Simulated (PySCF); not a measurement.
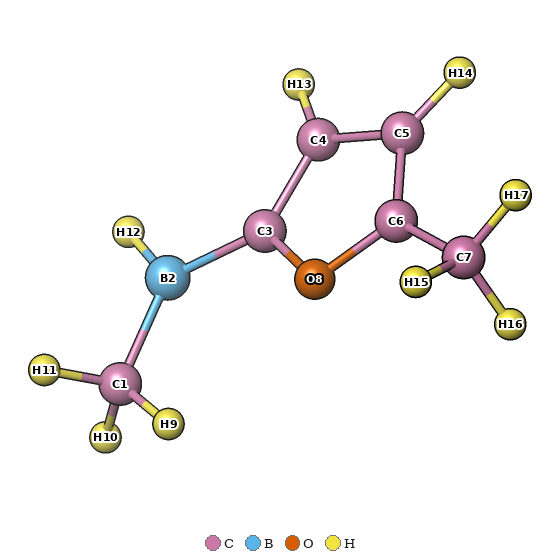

Geometry used (C₆H₉BO, SMILES CBc1ccc(C)o1).

Kohn-Sham orbital energies near the frontier, CAM-B3LYP/def2-SVPD in PySCF 2.14.0, at a GFN2-xTB geometry (no frequency check), isolated molecule; empty levels in grey, levels within 0.03 eV side by side.

Q: Where do the frontier orbitals lie?

A: HOMO at −7.89 eV, LUMO at −0.35 eV, 7.54 eV apart.

Q: On which atoms do HOMO and LUMO mostly sit?

A: HOMO: C3 28 %, C6 21 %, C5 14 %. LUMO: B2 29 %, C4 15 %, C3 12 % (Löwdin shares).

Q: List the levels with the atoms that carry most of them (a dash for levels above zero or within 0.03 eV of another, where shares mean little).

A:
```
orbital  energy (eV)               Löwdin shares
 LUMO+1         1.17                           –
   LUMO        −0.35   B2 29 %, C4 15 %, C3 12 %
   HOMO        −7.89   C3 28 %, C6 21 %, C5 14 %
 HOMO−1        −9.59   C4 28 %, C5 27 %, O8 24 %
 HOMO−2       −10.36  C1 32 %, B2 31 %, H12 12 %
```

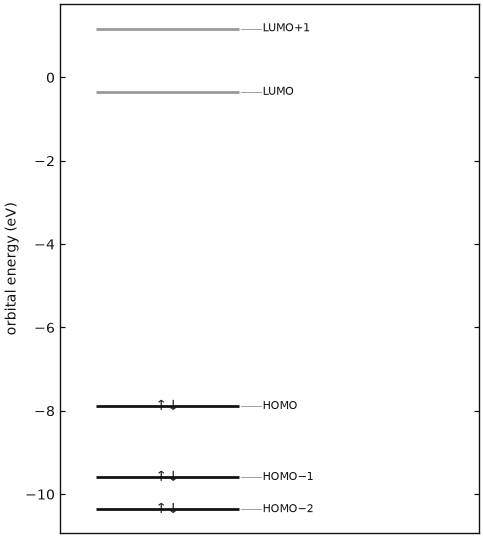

Known limits of this run: the tight-binding geometry is rougher than a DFT one and adds to the error; one conformer of a flexible molecule; empty levels above zero depend strongly on the basis.

Cost: the TDDFT CAM-B3LYP/def2-SVPD run behind this (17 atoms in its input) took 2.4 min of wall time on one thread of Intel Xeon at 2.5 GHz, with a peak memory of 1.1 GiB. The host was shared, so the time is rough.
